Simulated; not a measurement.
## Run report: AlSiH$_{7}$O, molecular dynamics (part 1 of 3)

System: AlSiH$_{7}$O.
Method: RHF/cc-pVDZ.

It belongs to a series of runs on one base structure; here: dynamics from the highest image of the converged band. Figures and captions count atoms from 1; the log counts them from 0 in places.

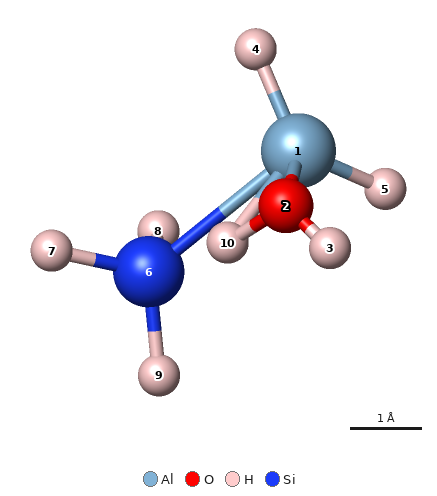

**Figure 1.** The input geometry (ball-and-stick view, seen at a tilt; atoms are numbered from 1 in the order of the input). Sticks mark near contacts. Bond lengths as drawn: Al–H 1.57 to 1.89 Å, Al–O 1.86 Å, Al–Si 2.80 Å, H–O 0.95 to 1.24 Å and H–Si 1.49 to 1.50 Å.

Input
```yaml
crystal:
  periodic: [false, false, false]
  atoms:
    - { symbol: Al, position_ang: [0.150716, 0.090041, 0.079753] }
    - { symbol: O, position_ang: [-0.239738, -0.304103, 1.858521] }
    - { symbol: H, position_ang: [-1.076729, -0.637467, 2.159583] }
    - { symbol: H, position_ang: [1.654875, -0.153613, -0.31673] }
    - { symbol: H, position_ang: [-1.095924, -0.04957, -0.880092] }
    - { symbol: Si, position_ang: [0.084994, 2.700657, 1.092547] }
    - { symbol: H, position_ang: [1.208142, 3.249819, 1.903756] }
    - { symbol: H, position_ang: [0.357735, 3.061933, -0.337187] }
    - { symbol: H, position_ang: [-1.172415, 3.40517, 1.479362] }
    - { symbol: H, position_ang: [-0.186454, 0.932936, 1.739588] }
basis:
  gaussian: { orbitals: cc-pVDZ }
hamiltonian:
  xc: hf
md:
  timestep: 0.5
  n_steps: 200
  ensemble: nve
  temperature: 100.0
  initial_velocities: maxwell_boltzmann
  seed: 2747
```

Run as:
```bash
dft run input.yaml --threads 1 --pin off --max-ram 2048MiB --backend cpu --events-out ev --progress --plain --runs-dir out
```

What the program printed
```
Engine: dft, aarch64-unknown-linux-gnu
Functional definition: HF
  exchange = exact_x
  correlation = 0
922 factors; integrals over basis functions are off by at most 4.3e-4 eV
mean field evaluation 1: about -16589.1152 eV, gradient 3.1e1 eV
mean field evaluation 2: about -16589.1687 eV, gradient 3.2e1 eV
mean field evaluation 4: about -16591.5577 eV, gradient 2.9e0 eV
mean field evaluation 8: about -16591.5989 eV, gradient 9.2e-2 eV
mean field -16591.59898296 eV, -609.7300164341 hartree, gradient 2.0e-5 eV, S^2 0.000000; 0 other end points of the search recorded, 0 dependent functions left out
the calculation of the forces begins
reference -16591.59898296 eV, -609.7300164341 hartree; 21, 21 occupied and 64, 64 virtual orbitals, 922 factors
md step     0: t =     0.00 fs  T =   100.0 K  F+E_penalty+E_count = -16591.59898296 eV  E_kin = 0.103408 eV  conserved = -16591.49557496 eV  (32 SCF iters)
these checks for a lower state are left out or cut short: starts, cluster_reference, orbital_swaps, neighbouring_geometries, increment
922 factors; integrals over basis functions are off by at most 4.3e-4 eV
mean field evaluation 16: about -16591.5947 eV, gradient 3.5e-4 eV
mean field -16591.59472943 eV, -609.7298601198 hartree, gradient 2.4e-5 eV, S^2 0.000000; 0 other end points of the search recorded, 0 dependent functions left out
the calculation of the forces begins
reference -16591.59472943 eV, -609.7298601198 hartree; 21, 21 occupied and 64, 64 virtual orbitals, 922 factors
md step     1: t =     0.50 fs  T =    96.0 K  F+E_penalty+E_count = -16591.59472943 eV  E_kin = 0.099243 eV  conserved = -16591.49548689 eV  (33 SCF iters)
[... from here on the SCF iterations and repeated set-up lines of each step are left out, up to the last step ...]
md step     2: t =     1.00 fs  T =    85.5 K  F+E_penalty+E_count = -16591.58361593 eV  E_kin = 0.088414 eV  conserved = -16591.49520233 eV  (33 SCF iters)
md step     3: t =     1.50 fs  T =    72.7 K  F+E_penalty+E_count = -16591.57010181 eV  E_kin = 0.075229 eV  conserved = -16591.49487323 eV  (33 SCF iters)
md step     4: t =     2.00 fs  T =    62.4 K  F+E_penalty+E_count = -16591.55925902 eV  E_kin = 0.064563 eV  conserved = -16591.49469614 eV  (33 SCF iters)
md step     5: t =     2.50 fs  T =    57.1 K  F+E_penalty+E_count = -16591.55382877 eV  E_kin = 0.059073 eV  conserved = -16591.49475609 eV  (33 SCF iters)
md step     6: t =     3.00 fs  T =    56.1 K  F+E_penalty+E_count = -16591.55295464 eV  E_kin = 0.057997 eV  conserved = -16591.49495782 eV  (33 SCF iters)
md step     7: t =     3.50 fs  T =    56.5 K  F+E_penalty+E_count = -16591.55357472 eV  E_kin = 0.058453 eV  conserved = -16591.49512181 eV  (33 SCF iters)
md step     8: t =     4.00 fs  T =    56.1 K  F+E_penalty+E_count = -16591.55310847 eV  E_kin = 0.057975 eV  conserved = -16591.49513301 eV  (33 SCF iters)
md step     9: t =     4.50 fs  T =    54.4 K  F+E_penalty+E_count = -16591.55125716 eV  E_kin = 0.056256 eV  conserved = -16591.49500076 eV  (33 SCF iters)
md step    10: t =     5.00 fs  T =    53.3 K  F+E_penalty+E_count = -16591.54995210 eV  E_kin = 0.055136 eV  conserved = -16591.49481608 eV  (33 SCF iters)
md step    11: t =     5.50 fs  T =    55.4 K  F+E_penalty+E_count = -16591.55200346 eV  E_kin = 0.057323 eV  conserved = -16591.49468020 eV  (33 SCF iters)
md step    12: t =     6.00 fs  T =    62.7 K  F+E_penalty+E_count = -16591.55951830 eV  E_kin = 0.064860 eV  conserved = -16591.49465837 eV  (33 SCF iters)
md step    13: t =     6.50 fs  T =    75.5 K  F+E_penalty+E_count = -16591.57284645 eV  E_kin = 0.078083 eV  conserved = -16591.49476375 eV  (33 SCF iters)
md step    14: t =     7.00 fs  T =    92.3 K  F+E_penalty+E_count = -16591.59035911 eV  E_kin = 0.095402 eV  conserved = -16591.49495685 eV  (33 SCF iters)
md step    15: t =     7.50 fs  T =   110.2 K  F+E_penalty+E_count = -16591.60909155 eV  E_kin = 0.113939 eV  conserved = -16591.49515295 eV  (32 SCF iters)
md step    16: t =     8.00 fs  T =   126.6 K  F+E_penalty+E_count = -16591.62611330 eV  E_kin = 0.130869 eV  conserved = -16591.49524456 eV  (31 SCF iters)
md step    17: t =     8.50 fs  T =   140.3 K  F+E_penalty+E_count = -16591.64021959 eV  E_kin = 0.145066 eV  conserved = -16591.49515361 eV  (31 SCF iters)
md step    18: t =     9.00 fs  T =   153.0 K  F+E_penalty+E_count = -16591.65310219 eV  E_kin = 0.158197 eV  conserved = -16591.49490480 eV  (30 SCF iters)
md step    19: t =     9.50 fs  T =   168.5 K  F+E_penalty+E_count = -16591.66890994 eV  E_kin = 0.174247 eV  conserved = -16591.49466343 eV  (34 SCF iters)
md step    20: t =    10.00 fs  T =   190.6 K  F+E_penalty+E_count = -16591.69172541 eV  E_kin = 0.197063 eV  conserved = -16591.49466277 eV  (30 SCF iters)
md step    21: t =    10.50 fs  T =   219.6 K  F+E_penalty+E_count = -16591.72212230 eV  E_kin = 0.227091 eV  conserved = -16591.49503117 eV  (31 SCF iters)
md step    22: t =    11.00 fs  T =   251.1 K  F+E_penalty+E_count = -16591.75535055 eV  E_kin = 0.259697 eV  conserved = -16591.49565343 eV  (31 SCF iters)
md step    23: t =    11.50 fs  T =   277.5 K  F+E_penalty+E_count = -16591.78312755 eV  E_kin = 0.286938 eV  conserved = -16591.49618967 eV  (30 SCF iters)
md step    24: t =    12.00 fs  T =   292.5 K  F+E_penalty+E_count = -16591.79869213 eV  E_kin = 0.302446 eV  conserved = -16591.49624617 eV  (30 SCF iters)
md step    25: t =    12.50 fs  T =   296.7 K  F+E_penalty+E_count = -16591.80246404 eV  E_kin = 0.306817 eV  conserved = -16591.49564705 eV  (30 SCF iters)
md step    26: t =    13.00 fs  T =   299.3 K  F+E_penalty+E_count = -16591.80422842 eV  E_kin = 0.309531 eV  conserved = -16591.49469747 eV  (31 SCF iters)
md step    27: t =    13.50 fs  T =   313.5 K  F+E_penalty+E_count = -16591.81829080 eV  E_kin = 0.324171 eV  conserved = -16591.49411963 eV  (31 SCF iters)
md step    28: t =    14.00 fs  T =   346.8 K  F+E_penalty+E_count = -16591.85305271 eV  E_kin = 0.358606 eV  conserved = -16591.49444658 eV  (31 SCF iters)
md step    29: t =    14.50 fs  T =   394.7 K  F+E_penalty+E_count = -16591.90360373 eV  E_kin = 0.408143 eV  conserved = -16591.49546054 eV  (31 SCF iters)
md step    30: t =    15.00 fs  T =   443.3 K  F+E_penalty+E_count = -16591.95488520 eV  E_kin = 0.458451 eV  conserved = -16591.49643455 eV  (31 SCF iters)
md step    31: t =    15.50 fs  T =   479.0 K  F+E_penalty+E_count = -16591.99216695 eV  E_kin = 0.495343 eV  conserved = -16591.49682424 eV  (30 SCF iters)
md step    32: t =    16.00 fs  T =   495.9 K  F+E_penalty+E_count = -16592.00931556 eV  E_kin = 0.512761 eV  conserved = -16591.49655494 eV  (31 SCF iters)
md step    33: t =    16.50 fs  T =   497.6 K  F+E_penalty+E_count = -16592.01036602 eV  E_kin = 0.514525 eV  conserved = -16591.49584055 eV  (32 SCF iters)
md step    34: t =    17.00 fs  T =   494.7 K  F+E_penalty+E_count = -16592.00649107 eV  E_kin = 0.511524 eV  conserved = -16591.49496705 eV  (32 SCF iters)
md step    35: t =    17.50 fs  T =   500.2 K  F+E_penalty+E_count = -16592.01147253 eV  E_kin = 0.517244 eV  conserved = -16591.49422808 eV  (32 SCF iters)
md step    36: t =    18.00 fs  T =   525.1 K  F+E_penalty+E_count = -16592.03691768 eV  E_kin = 0.543011 eV  conserved = -16591.49390638 eV  (32 SCF iters)
md step    37: t =    18.50 fs  T =   574.0 K  F+E_penalty+E_count = -16592.08778015 eV  E_kin = 0.593587 eV  conserved = -16591.49419331 eV  (31 SCF iters)
md step    38: t =    19.00 fs  T =   642.5 K  F+E_penalty+E_count = -16592.15948759 eV  E_kin = 0.664408 eV  conserved = -16591.49507966 eV  (31 SCF iters)
md step    39: t =    19.50 fs  T =   717.5 K  F+E_penalty+E_count = -16592.23828642 eV  E_kin = 0.741982 eV  conserved = -16591.49630484 eV  (31 SCF iters)
md step    40: t =    20.00 fs  T =   781.6 K  F+E_penalty+E_count = -16592.30556914 eV  E_kin = 0.808204 eV  conserved = -16591.49736557 eV  (30 SCF iters)
md step    41: t =    20.50 fs  T =   820.4 K  F+E_penalty+E_count = -16592.34591795 eV  E_kin = 0.848315 eV  conserved = -16591.49760314 eV  (30 SCF iters)
md step    42: t =    21.00 fs  T =   832.1 K  F+E_penalty+E_count = -16592.35703887 eV  E_kin = 0.860470 eV  conserved = -16591.49656932 eV  (33 SCF iters)
md step    43: t =    21.50 fs  T =   832.5 K  F+E_penalty+E_count = -16592.35561752 eV  E_kin = 0.860904 eV  conserved = -16591.49471327 eV  (30 SCF iters)
md step    44: t =    22.00 fs  T =   847.2 K  F+E_penalty+E_count = -16592.36958669 eV  E_kin = 0.876059 eV  conserved = -16591.49352760 eV  (30 SCF iters)
md step    45: t =    22.50 fs  T =   891.7 K  F+E_penalty+E_count = -16592.41629194 eV  E_kin = 0.922114 eV  conserved = -16591.49417763 eV  (31 SCF iters)
md step    46: t =    23.00 fs  T =   957.5 K  F+E_penalty+E_count = -16592.48619581 eV  E_kin = 0.990130 eV  conserved = -16591.49606616 eV  (31 SCF iters)
md step    47: t =    23.50 fs  T =  1018.9 K  F+E_penalty+E_count = -16592.55126078 eV  E_kin = 1.053672 eV  conserved = -16591.49758918 eV  (30 SCF iters)
md step    48: t =    24.00 fs  T =  1054.3 K  F+E_penalty+E_count = -16592.58803039 eV  E_kin = 1.090195 eV  conserved = -16591.49783500 eV  (31 SCF iters)
md step    49: t =    24.50 fs  T =  1058.9 K  F+E_penalty+E_count = -16592.59191990 eV  E_kin = 1.094956 eV  conserved = -16591.49696349 eV  (30 SCF iters)
md step    50: t =    25.00 fs  T =  1044.6 K  F+E_penalty+E_count = -16592.57584609 eV  E_kin = 1.080243 eV  conserved = -16591.49560259 eV  (31 SCF iters)
md step    51: t =    25.50 fs  T =  1031.4 K  F+E_penalty+E_count = -16592.56088597 eV  E_kin = 1.066500 eV  conserved = -16591.49438624 eV  (30 SCF iters)
md step    52: t =    26.00 fs  T =  1037.0 K  F+E_penalty+E_count = -16592.56616640 eV  E_kin = 1.072374 eV  conserved = -16591.49379270 eV  (30 SCF iters)
md step    53: t =    26.50 fs  T =  1070.6 K  F+E_penalty+E_count = -16592.60112064 eV  E_kin = 1.107081 eV  conserved = -16591.49403939 eV  (30 SCF iters)
md step    54: t =    27.00 fs  T =  1128.5 K  F+E_penalty+E_count = -16592.66198018 eV  E_kin = 1.166966 eV  conserved = -16591.49501376 eV  (31 SCF iters)
md step    55: t =    27.50 fs  T =  1196.4 K  F+E_penalty+E_count = -16592.73351988 eV  E_kin = 1.237189 eV  conserved = -16591.49633120 eV  (30 SCF iters)
md step    56: t =    28.00 fs  T =  1255.0 K  F+E_penalty+E_count = -16592.79522429 eV  E_kin = 1.297780 eV  conserved = -16591.49744473 eV  (30 SCF iters)
md step    57: t =    28.50 fs  T =  1288.5 K  F+E_penalty+E_count = -16592.83011447 eV  E_kin = 1.332375 eV  conserved = -16591.49773898 eV  (29 SCF iters)
md step    58: t =    29.00 fs  T =  1293.4 K  F+E_penalty+E_count = -16592.83425606 eV  E_kin = 1.337446 eV  conserved = -16591.49680962 eV  (29 SCF iters)
md step    59: t =    29.50 fs  T =  1283.4 K  F+E_penalty+E_count = -16592.82217703 eV  E_kin = 1.327118 eV  conserved = -16591.49505929 eV  (29 SCF iters)
md step    60: t =    30.00 fs  T =  1282.4 K  F+E_penalty+E_count = -16592.81993853 eV  E_kin = 1.326068 eV  conserved = -16591.49387070 eV  (29 SCF iters)
md step    61: t =    30.50 fs  T =  1306.0 K  F+E_penalty+E_count = -16592.84485474 eV  E_kin = 1.350461 eV  conserved = -16591.49439330 eV  (29 SCF iters)
md step    62: t =    31.00 fs  T =  1347.3 K  F+E_penalty+E_count = -16592.88937091 eV  E_kin = 1.393230 eV  conserved = -16591.49614117 eV  (29 SCF iters)
md step    63: t =    31.50 fs  T =  1383.1 K  F+E_penalty+E_count = -16592.92780806 eV  E_kin = 1.430217 eV  conserved = -16591.49759069 eV  (29 SCF iters)
md step    64: t =    32.00 fs  T =  1392.8 K  F+E_penalty+E_count = -16592.93811130 eV  E_kin = 1.440296 eV  conserved = -16591.49781523 eV  (29 SCF iters)
md step    65: t =    32.50 fs  T =  1372.4 K  F+E_penalty+E_count = -16592.91614765 eV  E_kin = 1.419197 eV  conserved = -16591.49695038 eV  (30 SCF iters)
md step    66: t =    33.00 fs  T =  1333.6 K  F+E_penalty+E_count = -16592.87464326 eV  E_kin = 1.379005 eV  conserved = -16591.49563808 eV  (29 SCF iters)
md step    67: t =    33.50 fs  T =  1295.1 K  F+E_penalty+E_count = -16592.83373814 eV  E_kin = 1.339219 eV  conserved = -16591.49451906 eV  (29 SCF iters)
md step    68: t =    34.00 fs  T =  1273.5 K  F+E_penalty+E_count = -16592.81090750 eV  E_kin = 1.316887 eV  conserved = -16591.49402074 eV  (29 SCF iters)
md step    69: t =    34.50 fs  T =  1276.3 K  F+E_penalty+E_count = -16592.81405021 eV  E_kin = 1.319773 eV  conserved = -16591.49427697 eV  (29 SCF iters)
md step    70: t =    35.00 fs  T =  1299.8 K  F+E_penalty+E_count = -16592.83922538 eV  E_kin = 1.344080 eV  conserved = -16591.49514542 eV  (29 SCF iters)
md step    71: t =    35.50 fs  T =  1331.2 K  F+E_penalty+E_count = -16592.87283521 eV  E_kin = 1.376522 eV  conserved = -16591.49631358 eV  (29 SCF iters)
md step    72: t =    36.00 fs  T =  1353.3 K  F+E_penalty+E_count = -16592.89674337 eV  E_kin = 1.399378 eV  conserved = -16591.49736506 eV  (29 SCF iters)
md step    73: t =    36.50 fs  T =  1351.4 K  F+E_penalty+E_count = -16592.89521888 eV  E_kin = 1.397452 eV  conserved = -16591.49776721 eV  (29 SCF iters)
md step    74: t =    37.00 fs  T =  1321.3 K  F+E_penalty+E_count = -16592.86334436 eV  E_kin = 1.366318 eV  conserved = -16591.49702659 eV  (29 SCF iters)
md step    75: t =    37.50 fs  T =  1275.1 K  F+E_penalty+E_count = -16592.81383675 eV  E_kin = 1.318563 eV  conserved = -16591.49527363 eV  (29 SCF iters)
md step    76: t =    38.00 fs  T =  1237.9 K  F+E_penalty+E_count = -16592.77378448 eV  E_kin = 1.280045 eV  conserved = -16591.49373991 eV  (29 SCF iters)
md step    77: t =    38.50 fs  T =  1230.1 K  F+E_penalty+E_count = -16592.76591231 eV  E_kin = 1.272031 eV  conserved = -16591.49388091 eV  (29 SCF iters)
md step    78: t =    39.00 fs  T =  1249.7 K  F+E_penalty+E_count = -16592.78790237 eV  E_kin = 1.292257 eV  conserved = -16591.49564506 eV  (29 SCF iters)
md step    79: t =    39.50 fs  T =  1272.4 K  F+E_penalty+E_count = -16592.81325408 eV  E_kin = 1.315774 eV  conserved = -16591.49748012 eV  (29 SCF iters)
md step    80: t =    40.00 fs  T =  1272.1 K  F+E_penalty+E_count = -16592.81352636 eV  E_kin = 1.315436 eV  conserved = -16591.49809045 eV  (29 SCF iters)
md step    81: t =    40.50 fs  T =  1238.4 K  F+E_penalty+E_count = -16592.77800908 eV  E_kin = 1.280643 eV  conserved = -16591.49736619 eV  (29 SCF iters)
md step    82: t =    41.00 fs  T =  1180.3 K  F+E_penalty+E_count = -16592.71652305 eV  E_kin = 1.220569 eV  conserved = -16591.49595404 eV  (29 SCF iters)
md step    83: t =    41.50 fs  T =  1117.4 K  F+E_penalty+E_count = -16592.65014614 eV  E_kin = 1.155517 eV  conserved = -16591.49462905 eV  (29 SCF iters)
md step    84: t =    42.00 fs  T =  1068.8 K  F+E_penalty+E_count = -16592.59918050 eV  E_kin = 1.105223 eV  conserved = -16591.49395739 eV  (29 SCF iters)
md step    85: t =    42.50 fs  T =  1044.4 K  F+E_penalty+E_count = -16592.57410848 eV  E_kin = 1.079971 eV  conserved = -16591.49413725 eV  (29 SCF iters)
md step    86: t =    43.00 fs  T =  1041.7 K  F+E_penalty+E_count = -16592.57225420 eV  E_kin = 1.077252 eV  conserved = -16591.49500226 eV  (32 SCF iters)
md step    87: t =    43.50 fs  T =  1048.3 K  F+E_penalty+E_count = -16592.58019857 eV  E_kin = 1.084024 eV  conserved = -16591.49617504 eV  (29 SCF iters)
md step    88: t =    44.00 fs  T =  1046.9 K  F+E_penalty+E_count = -16592.57978556 eV  E_kin = 1.082597 eV  conserved = -16591.49718876 eV  (29 SCF iters)
md step    89: t =    44.50 fs  T =  1023.4 K  F+E_penalty+E_count = -16592.55580025 eV  E_kin = 1.058301 eV  conserved = -16591.49749948 eV  (30 SCF iters)
md step    90: t =    45.00 fs  T =   974.7 K  F+E_penalty+E_count = -16592.50452457 eV  E_kin = 1.007868 eV  conserved = -16591.49665642 eV  (29 SCF iters)
md step    91: t =    45.50 fs  T =   913.8 K  F+E_penalty+E_count = -16592.43988209 eV  E_kin = 0.944992 eV  conserved = -16591.49489017 eV  (29 SCF iters)
md step    92: t =    46.00 fs  T =   865.8 K  F+E_penalty+E_count = -16592.38877415 eV  E_kin = 0.895270 eV  conserved = -16591.49350418 eV  (29 SCF iters)
md step    93: t =    46.50 fs  T =   848.8 K  F+E_penalty+E_count = -16592.37155584 eV  E_kin = 0.877697 eV  conserved = -16591.49385834 eV  (29 SCF iters)
md step    94: t =    47.00 fs  T =   858.0 K  F+E_penalty+E_count = -16592.38291022 eV  E_kin = 0.887209 eV  conserved = -16591.49570110 eV  (30 SCF iters)
md step    95: t =    47.50 fs  T =   868.5 K  F+E_penalty+E_count = -16592.39552963 eV  E_kin = 0.898117 eV  conserved = -16591.49741275 eV  (29 SCF iters)
md step    96: t =    48.00 fs  T =   856.3 K  F+E_penalty+E_count = -16592.38327604 eV  E_kin = 0.885470 eV  conserved = -16591.49780603 eV  (29 SCF iters)
md step    97: t =    48.50 fs  T =   814.5 K  F+E_penalty+E_count = -16592.33920120 eV  E_kin = 0.842276 eV  conserved = -16591.49692567 eV  (29 SCF iters)
md step    98: t =    49.00 fs  T =   754.7 K  F+E_penalty+E_count = -16592.27591273 eV  E_kin = 0.780381 eV  conserved = -16591.49553140 eV  (29 SCF iters)
md step    99: t =    49.50 fs  T =   696.4 K  F+E_penalty+E_count = -16592.21452892 eV  E_kin = 0.720114 eV  conserved = -16591.49441447 eV  (29 SCF iters)
md step   100: t =    50.00 fs  T =   656.1 K  F+E_penalty+E_count = -16592.17243723 eV  E_kin = 0.678415 eV  conserved = -16591.49402184 eV  (29 SCF iters)
md step   101: t =    50.50 fs  T =   639.9 K  F+E_penalty+E_count = -16592.15605555 eV  E_kin = 0.661688 eV  conserved = -16591.49436715 eV  (30 SCF iters)
md step   102: t =    51.00 fs  T =   643.1 K  F+E_penalty+E_count = -16592.16022717 eV  E_kin = 0.665040 eV  conserved = -16591.49518716 eV  (30 SCF iters)
md step   103: t =    51.50 fs  T =   653.7 K  F+E_penalty+E_count = -16592.17210299 eV  E_kin = 0.675933 eV  conserved = -16591.49617027 eV  (29 SCF iters)
md step   104: t =    52.00 fs  T =   656.8 K  F+E_penalty+E_count = -16592.17622620 eV  E_kin = 0.679205 eV  conserved = -16591.49702133 eV  (29 SCF iters)
md step   105: t =    52.50 fs  T =   640.5 K  F+E_penalty+E_count = -16592.15967375 eV  E_kin = 0.662309 eV  conserved = -16591.49736429 eV  (29 SCF iters)
md step   106: t =    53.00 fs  T =   600.9 K  F+E_penalty+E_count = -16592.11818867 eV  E_kin = 0.621414 eV  conserved = -16591.49677435 eV  (30 SCF iters)
md step   107: t =    53.50 fs  T =   548.3 K  F+E_penalty+E_count = -16592.06219234 eV  E_kin = 0.566965 eV  conserved = -16591.49522756 eV  (30 SCF iters)
```

Timing: the run behind this (10 atoms in its input) took 3.9 min of wall time on one thread of Arm Neoverse V2, with a peak memory of 0.14 GiB. The host was shared, so the time is rough. The program was a development build.
